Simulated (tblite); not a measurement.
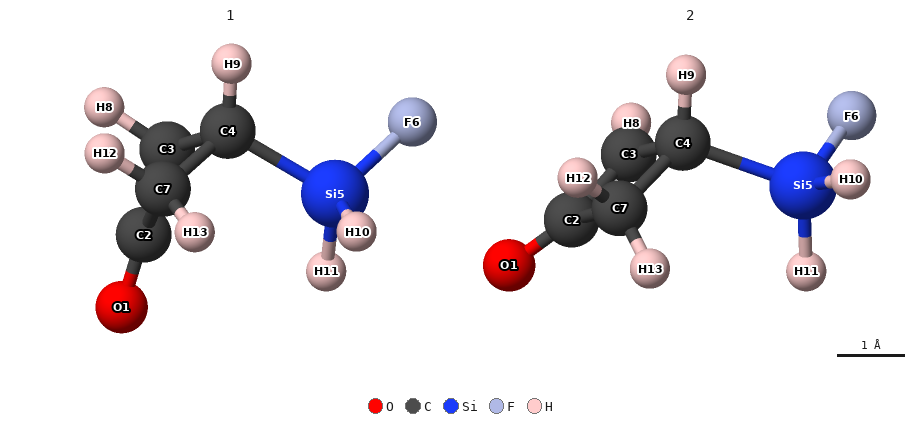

Two geometries of C₄H₆FOSi (multiplicity 2), drawn at one scale. One is the start of a relaxation, the other its converged end. A ball-and-stick model, seen face on.

Method: GFN2-xTB geometry optimisation, gas phase in tblite 0.8.0. 

Which geometry has the lower energy?

Structure 2 is the relaxed one. The largest move after the best rigid fit is that of H8, 1.34 Å. By element the largest moves are H 1.34 Å, O 1.25 Å, C 0.53 Å, F 0.46 Å, Si 0.20 Å. Among the contacts that change: Si5–F6 1.674 → 1.607 Å, C3–H8 1.132 → 1.075 Å, C4–Si5 1.868 → 1.923 Å, C2–C3 1.480 → 1.427 Å. Among the angles between lasting bonds that change: C2–C3–H8 106.9° → 134.3°, C4–C3–H8 114.7° → 132.1°, H10–Si5–H11 105.9° → 116.5°. Among other motions, torsion angles change about C4–C7 by about 25°, C2–C7 by about 25°, C4–Si5 by about 25°. After 100 geometry steps the energy has fallen by 1.210 eV.

Time and hardware: the GFN2-xTB geometry optimisation behind this (13 atoms in its input) needed 2.1 s of wall time on one thread of Intel Xeon at 2.5 GHz, with a peak memory of 0.18 GiB. The host was shared with other jobs, which can slow a run.
